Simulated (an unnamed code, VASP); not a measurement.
# CdF2 (CdF2 (111), 3 units): VASP beside the unnamed code, part 2 of 2

Wanted: the spread between two codes on one cell, functional and k mesh.  The structure shown is the end of the VASP relaxation below.

VASP 6.6.1 and the unnamed code.

So far: The starting structure; VASP: relaxation, PBE; the unnamed code: single point, PBE; Comparison.

## 5. The unnamed code: band structure, PBE

Level of this step: the unnamed code beside VASP: Kohn-Sham DFT, plane waves, PBE (unnamed code).

The same path points are solved in both programs, so levels can be compared one by one.

Contents of input.yaml:

```yaml
crystal:
  lattice:
    - [3.81130555, 0.0, 0.0]
    - [-1.90565278, 3.30068743, 0.0]
    - [0.0, 0.0, 25.7797948773]
  atoms:
    - { symbol: F, position: [0.66666667, 0.33333333, 0.3406467427] }
    - { symbol: F, position: [0.0, 0.0, 0.4053663452] }
    - { symbol: F, position: [0.33333333, 0.66666667, 0.4679418213] }
    - { symbol: F, position: [0.66666667, 0.33333333, 0.5320581787] }
    - { symbol: F, position: [0.0, 0.0, 0.5946336548] }
    - { symbol: F, position: [0.33333333, 0.66666667, 0.6593532573] }
    - { symbol: Cd, position: [0.33333333, 0.66666667, 0.3733463824] }
    - { symbol: Cd, position: [0.0, 0.0, 0.5] }
    - { symbol: Cd, position: [0.66666667, 0.33333333, 0.6266536176] }
hamiltonian:
  xc: pbe
  pseudopotentials: { kind: paw }
kpoints:
  mp_grid: { grid: [12, 12, 1] }
  band_path:
    path:
      - [0.0, 0.0, 0.0]
      - [0.03846, 0.0, 0.0]
      - [0.07692, 0.0, 0.0]
      - [0.15385, 0.0, 0.0]
      - [0.19231, 0.0, 0.0]
      - [0.26923, 0.0, 0.0]
      - [0.30769, 0.0, 0.0]
      - [0.34615, 0.0, 0.0]
      - [0.42308, 0.0, 0.0]
      - [0.46154, 0.0, 0.0]
      - [0.5, 0.0, 0.0]
      - [0.48718, 0.02564, 0.0]
      - [0.47436, 0.05128, 0.0]
      - [0.44872, 0.10256, 0.0]
      - [0.4359, 0.12821, 0.0]
      - [0.41026, 0.17949, 0.0]
      - [0.39744, 0.20513, 0.0]
      - [0.37179, 0.25641, 0.0]
      - [0.35897, 0.28205, 0.0]
      - [0.34615, 0.30769, 0.0]
      - [0.33333, 0.33333, 0.0]
      - [0.30769, 0.30769, 0.0]
      - [0.25641, 0.25641, 0.0]
      - [0.23077, 0.23077, 0.0]
      - [0.20513, 0.20513, 0.0]
      - [0.15385, 0.15385, 0.0]
      - [0.12821, 0.12821, 0.0]
      - [0.07692, 0.07692, 0.0]
      - [0.05128, 0.05128, 0.0]
      - [0.0, 0.0, 0.0]
    npoints: 1
scf:
  occupations: { method: gaussian, width: 0.05 }
  n_extra_bands: 10
efield:
  axis: 3
  dipole_correction: true
  ramp_width: 0.04
output:
  forces: true
  eigenvalues: true
  write_density: true
  write_potential: true
  elf: true
  volumetric_format: npy
```

Started as:

```bash
$ dft run input.yaml --threads 4 --pin off --max-ram 9216MiB --backend cpu --events-out ev --progress --plain --runs-dir out
```

Numbers of over 12 decimals in the logs are rounded to 6 here.

Output:

```text
[...]
Crystal: 9 atoms, lattice volume = 324.308 Å³
Basis set: ecut = 420 eV, 6339 PW (Γ), exchange–correlation on 54×54×360 points (8 copies of the dense FFT grid, shifted against one another)
Bands: 61, of which v1, the nominal top of the filled ones, is band 51 counted from 1 (50 counted from 0)
Symmetry: 6 space group operations
[...]
k-point 1: bands = [... 47 lower, -3.3114, -3.2987, -3.2726, -3.2642, 0.3438, 1.0670, 2.4280, 4.8100, ... 6 higher]
  k-point 2: bands = [... 47 lower, -3.3703, -3.3332, -3.2413, -3.2244, 0.9063, 1.4993, 2.7224, 5.0827, ... 6 higher]
  k-point 18: bands = [... 47 lower, -3.3065, -3.1752, -3.1624, -3.1624, 4.0100, 4.0100, 4.4604, 7.1635, ... 6 higher]
[key lines of the parts left out:]
SCF converged after 7 iterations
Free energy (F): -29616.085345 eV
Fermi energy:    -1.456581 eV
Dipole field:    D = 0.000000 V/Å  (p = 0.000001 e·Å, saw-weighted, corrected)
Work function:   Φ+ = 6.8033 eV   Φ− = 6.8034 eV
```

The job ended after 20 s (4 threads of Arm Neoverse V1, shared host; peak memory 1 GiB; 78 s of CPU time).

## 6. VASP: band structure, PBE

The same cell, functional, mesh and smearing now go to VASP, with its own data sets and cutoff.

Contents of INCAR:

```
SYSTEM = CdF2
PREC = Normal
ENCUT = 400
EDIFF = 1E-06
NELM = 120
ISMEAR = 0
SIGMA = 0.05
LREAL = .FALSE.
ALGO = Fast
GGA = PE
NBANDS = 61
LORBIT = 11
LWAVE = .FALSE.
LCHARG = .TRUE.
IDIPOL = 3
LDIPOL = .TRUE.
DIPOL = 0.5 0.5 0.5
LVHAR = .TRUE.
LVACPOTAV = .TRUE.
LELF = .TRUE.
NEDOS = 1500
```

Contents of POSCAR:

```
CdF2
1.0
    3.8113055500      0.0000000000      0.0000000000
   -1.9056527800      3.3006874300      0.0000000000
    0.0000000000      0.0000000000     25.7797948773
F Cd
6 3
Direct
    0.6666666700      0.3333333300      0.3406467427
    0.0000000000      0.0000000000      0.4053663452
    0.3333333300      0.6666666700      0.4679418213
    0.6666666700      0.3333333300      0.5320581787
    0.0000000000      0.0000000000      0.5946336548
    0.3333333300      0.6666666700      0.6593532573
    0.3333333300      0.6666666700      0.3733463824
    0.0000000000      0.0000000000      0.5000000000
    0.6666666700      0.3333333300      0.6266536176
```

Contents of KPOINTS:

```
Automatic mesh
0
Gamma
12 12 1
0 0 0
```

Contents of KPOINTS_OPT:

```
Line mode
14
Line-mode
Reciprocal
  0.00000000   0.00000000   0.00000000 GAMMA
  0.50000000   0.00000000   0.00000000 M

  0.50000000   0.00000000   0.00000000 M
  0.33333333   0.33333333   0.00000000 K

  0.33333333   0.33333333   0.00000000 K
  0.00000000   0.00000000   0.00000000 GAMMA
```

The projector-augmented-wave data sets are F and Cd (PBE family, release 64).

Started as:

```bash
$ mpirun -np 4 vasp_std
```

Output:

```text
[banner, memory and clock lines left out]
running    4 mpi-ranks, on    1 nodes
[...]
LDA part: xc-table for (Slater+PW92), standard interpolation
|                                                                             |
|           W    W    AA    RRRRR   N    N  II  N    N   GGGG   !!!           |
|           W    W   A  A   R    R  NN   N  II  NN   N  G    G  !!!           |
|           W    W  A    A  R    R  N N  N  II  N N  N  G       !!!           |
|           W WW W  AAAAAA  RRRRR   N  N N  II  N  N N  G  GGG   !            |
|           WW  WW  A    A  R   R   N   NN  II  N   NN  G    G                |
|           W    W  A    A  R    R  N    N  II  N    N   GGGG   !!!           |
|                                                                             |
|     The number of bands has been changed from the values supplied in        |
|     The orbitals not found in the WAVECAR file will be initialized with     |
|     random numbers, which is usually adequate. For correlated               |
[...]
DAV:   3     0.240558552154E+05   -0.17328E+03      576
DAV:   4     0.240544406255E+05   -0.14146E+01      576
DAV:   5     0.240544315418E+05   -0.90837E-02      584
DAV:   6     0.240544314638E+05   -0.77919E-04      576
DAV:   7     0.240544314631E+05   -0.76936E-06      504
|                                                                             |
|           W    W    AA    RRRRR   N    N  II  N    N   GGGG   !!!           |
|           W    W   A  A   R    R  NN   N  II  NN   N  G    G  !!!           |
|           W    W  A    A  R    R  N N  N  II  N N  N  G       !!!           |
|           W WW W  AAAAAA  RRRRR   N  N N  II  N  N N  G  GGG   !            |
|           WW  WW  A    A  R   R   N   NN  II  N   NN  G    G                |
|           W    W  A    A  R    R  N    N  II  N    N   GGGG   !!!           |
|                                                                             |
|     Did not find any points to average over, which means that no vacuum     |
|     field-free region was found. Please increase the size of  your cell     |
|     in the dimension of the dipole correction to obtain accurate            |
|     workfunction values.                                                    |
|                                                                             |
```

OUTCAR, selected parts (step 6):

```text
  Total       -9.1258458     -9.1258458     -7.1413071      0.0000000     -0.0000000      0.0000000
  in kB      -45.0843783    -45.0843784    -35.2801698      0.0000001     -0.0000000      0.0000000
  external PRESSURE =     -41.8163088 kB  Pullay stress =       0.0000000 kB

 POSITION                                       TOTAL-FORCE (eV/Angst)
 -----------------------------------------------------------------------------------
      1.90565      1.10023      8.78180        -0.000000      0.000000     -0.002614
      0.00000      0.00000     10.45026         0.000000      0.000000     -0.012194
     -0.00000      2.20046     12.06344        -0.000000      0.000000      0.003648
      1.90565      1.10023     13.71635         0.000000      0.000000     -0.003648
      0.00000      0.00000     15.32953        -0.000000     -0.000000      0.012194
     -0.00000      2.20046     16.99799         0.000000     -0.000000      0.002614
     -0.00000      2.20046      9.62479         0.000000      0.000000      0.000880
      0.00000      0.00000     12.88990        -0.000000     -0.000000      0.000000
      1.90565      1.10023     16.15500        -0.000000     -0.000000     -0.000880
 -----------------------------------------------------------------------------------
    total drift:                                0.000000      0.000000      0.000000

  FREE ENERGIE OF THE ION-ELECTRON SYSTEM (eV)
  ---------------------------------------------------
  free  energy   TOTEN  =       -32.3962171532 eV

  energy  without entropy=      -32.3962171532  energy(sigma->0) =      -32.39621715

[... 1 part as in an earlier step ...]

[... 2 further parts left out ...]
[key lines of the parts left out:]
E-fermi :  -5.6466
```

## 7. Side by side

Compared:

```tsv
quantity	unnamed code	VASP	difference
gap over the path points (eV)	3.173	3.163	+0.011
```

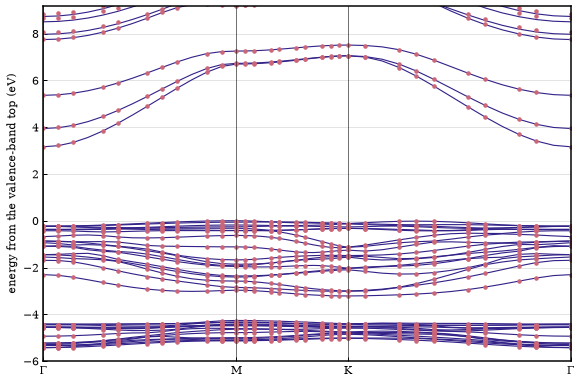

Bands from VASP (lines) and levels from the unnamed code (dots). Dots without a line are higher empty bands that the VASP plot leaves out.

Levels at points of the path, from each program's valence-band top (eV; 4 filled, then empty):

```tsv
k (reciprocal lattice)	unnamed code	VASP
0.000 0.000 0.000	-0.24 -0.24 -0.23 -0.23 3.17 3.95 5.37	-0.24 -0.24 -0.23 -0.23 3.16 3.94 5.36
0.038 0.000 0.000	-0.25 -0.24 -0.24 -0.23 3.22 3.99 5.39	-0.24 -0.24 -0.24 -0.23 3.21 3.98 5.38
0.077 0.000 0.000	-0.26 -0.25 -0.23 -0.22 3.36 4.09 5.46	-0.26 -0.25 -0.23 -0.22 3.35 4.08 5.45
0.154 0.000 0.000	-0.32 -0.28 -0.20 -0.19 3.85 4.46 5.71	-0.31 -0.28 -0.20 -0.18 3.84 4.45 5.71
0.192 0.000 0.000	-0.34 -0.30 -0.18 -0.16 4.17 4.72 5.89	-0.33 -0.29 -0.18 -0.16 4.16 4.71 5.89
0.269 0.000 0.000	-0.32 -0.28 -0.14 -0.11 4.90 5.32 6.32	-0.31 -0.28 -0.14 -0.10 4.89 5.31 6.32
0.308 0.000 0.000	-0.30 -0.26 -0.12 -0.08 5.29 5.64 6.56	-0.30 -0.26 -0.12 -0.08 5.28 5.64 6.56
0.346 0.000 0.000	-0.29 -0.23 -0.10 -0.05 5.67 5.96 6.79	-0.28 -0.23 -0.10 -0.05 5.66 5.96 6.79
0.423 0.000 0.000	-0.27 -0.19 -0.07 -0.01 6.35 6.51 7.14	-0.27 -0.20 -0.07 -0.01 6.35 6.51 7.15
0.462 0.000 0.000	-0.27 -0.18 -0.07 0.00 6.60 6.68 7.23	-0.26 -0.18 -0.06 0.00 6.59 6.68 7.23
```

At this near-relaxed geometry the largest component of a force difference is 28 meV/Å. Among the levels compared (up to four filled and three empty ones at each point), filled levels agree within 7 meV and empty ones within 12 meV.

## 8. What came out

```
difference in gap on the k mesh (single point, PBE)          : 0.0099 eV
r.m.s. force difference (single point, PBE)                  : 9.3 meV/Å
difference in gap over the path points (band structure, PBE) : 0.011 eV
r.m.s. force difference (band structure, PBE)                : 10 meV/Å
```

What this shows: The r.m.s. force difference is 10 meV/Å (band structure, PBE), within the 12 meV/Å picked in this series as the mark of a large difference. How closely two codes agree says nothing of how well the functional describes the real material.

[Lines on the potential files, build, host, timing and source positions are cut from VASP's logs without a mark.]

[Logs are printed without paths, hosts, clocks, repeated set-up lines and the standing remarks that a program may print on its own settings, such as how far it seeks lower states.]

[Hosts, paths, dates, database ids (printed as entryN), source tags and the programs' standing remarks are cut or masked in the printed files.]
